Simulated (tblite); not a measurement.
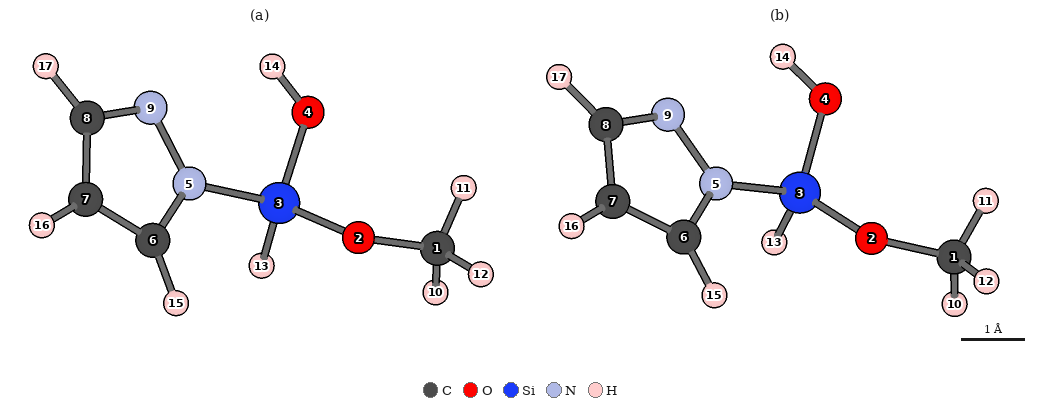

The structure of C4H8N2O2Si before (left) and after (right) a relaxation, at one scale.

Style: ball-and-stick. Shown at a tilt.

Method: GFN2-xTB geometry optimisation, gas phase (tblite). 

### Summarise the run.

The energy falls by 7.22 kcal/mol in 115 geometry steps. H13 moves most after the best rigid fit: 0.43 Å. By element the largest moves are H 0.43 Å, O 0.27 Å, C 0.20 Å, Si 0.19 Å, N 0.15 Å. Some distances before and after: Si3–O4 1.681 → 1.616 Å, O2–Si3 1.674 → 1.611 Å, Si3–H13 1.489 → 1.460 Å, Si3–N5 1.774 → 1.750 Å. Among the angles between lasting bonds that change: C1–O2–Si3 118.3° → 128.2°, Si3–N5–C6 125.1° → 132.1°, O2–Si3–N5 110.5° → 103.6°. Among other motions, torsion angles change about Si3–O4 by about 25°.

Cost: the GFN2-xTB geometry optimisation behind this (17 atoms in its input) took 1.5 s of wall time on one thread of Intel Xeon at 2.7 GHz, with a peak memory of 0.18 GiB. The host was shared, so the time is rough.
